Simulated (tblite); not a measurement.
Run report: C₃H₈BF₃Si, frequency calculation

The run: frequency calculation of C₃H₈BF₃Si, SMILES FC[SiH2]CCB(F)F. Method and program: GFN2-xTB harmonic vibrations, gas phase (tblite 0.8.0).

It belongs to a series of runs on one base structure; here: H on Si replaced by CH2F.

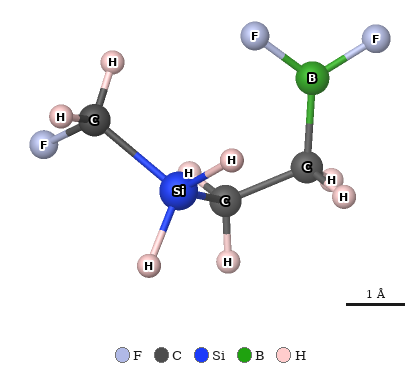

Fig. 1: The input geometry (ball-and-stick view, seen at a tilt).

Input file:
```
{"job": {"kind": "ir", "xc": "GFN2-xTB", "basis": "xTB"}, "charge": 0, "multiplicity": 1}
F     -2.468354     1.227162    -1.143106
C     -1.996140     1.174720     0.156950
Si    -1.170332    -0.526780     0.476840
C      0.193183    -0.807842    -0.830770
C      1.620001    -0.797281    -0.263048
B      2.063050     0.559027     0.402858
F      1.243962     1.565632     0.638181
F      3.301409     0.789325     0.792229
H     -1.301561     2.010268     0.264848
H     -2.859204     1.352632     0.802295
H     -2.189898    -1.574560     0.355141
H     -0.640596    -0.502206     1.844908
H      0.119009    -0.043530    -1.605770
H      0.029247    -1.765128    -1.328379
H      1.717475    -1.595382     0.479212
H      2.331151    -1.057111    -1.053799
```

The first line tells a small driver script what to run in tblite; the rest is the geometry in Å.

Hardware: 1 CPU thread, shared host.

Command:
```bash
OMP_NUM_THREADS=1 python <driver script> task.json out
```

Log:
```
mode    cm-1     km/mol
  1      17.2      0.94
  2      37.2      2.28
  3      59.3      3.21
  4      82.1      5.28
  5     123.7      0.49
  6     179.9      1.94
  7     227.9      1.29
  8     270.7     11.62
  9     372.6     16.16
 10     399.6     23.99
 11     463.6      5.98
 12     508.3     92.95
 13     572.0      3.03
 14     650.3     76.61
 15     672.5     42.66
 16     713.4     32.54
 17     732.0     49.51
 18     759.4     94.92
 19     790.9    287.48
 20     805.7    115.83
 21     845.5     39.62
 22    1021.5     49.50
 23    1064.2      6.10
 24    1069.3     29.20
 25    1159.9     36.55
 26    1201.7     27.43
 27    1235.9    198.08
 28    1271.7    266.90
 29    1278.0    119.14
 30    1287.3     13.98
 31    1332.2    172.66
 32    1441.7      1.92
 33    1458.6      9.67
 34    1477.8      4.63
 35    2235.4    444.79
 36    2245.1    169.19
 37    2937.5     22.54
 38    2962.0     35.93
 39    2963.8     17.31
 40    2971.3     13.44
 41    2977.1     40.23
 42    2991.9     18.10
```

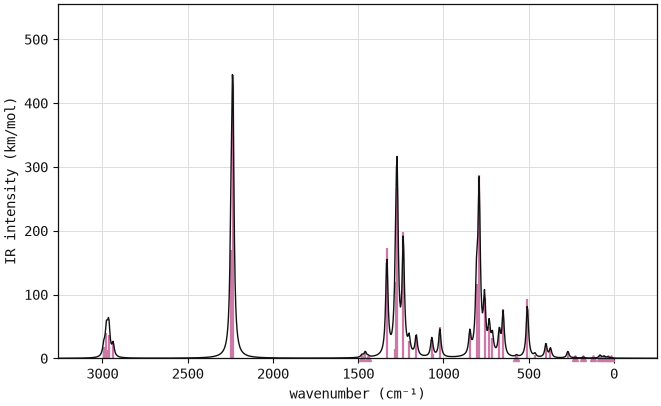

Fig. 2: Harmonic infrared spectrum, unscaled: sticks (degenerate modes added up, dark ones marked on the axis) with a Lorentzian envelope of 16 cm⁻¹ full width, scaled to the tallest stick. 42 modes from 17 to 2992 cm⁻¹, none imaginary. The strongest line is at 2235 cm⁻¹ (445 km/mol).

Results in brief:

| quantity | value |
| --- | --- |
| outcome | converged |
| total energy | −755.0042 eV |
| zero-point energy | 68.4300 kcal/mol |
| wall time | 0.87 s |
| peak memory | 0.18 GiB |

Hardware: one thread of Arm Neoverse N1. The machine was shared with other jobs.
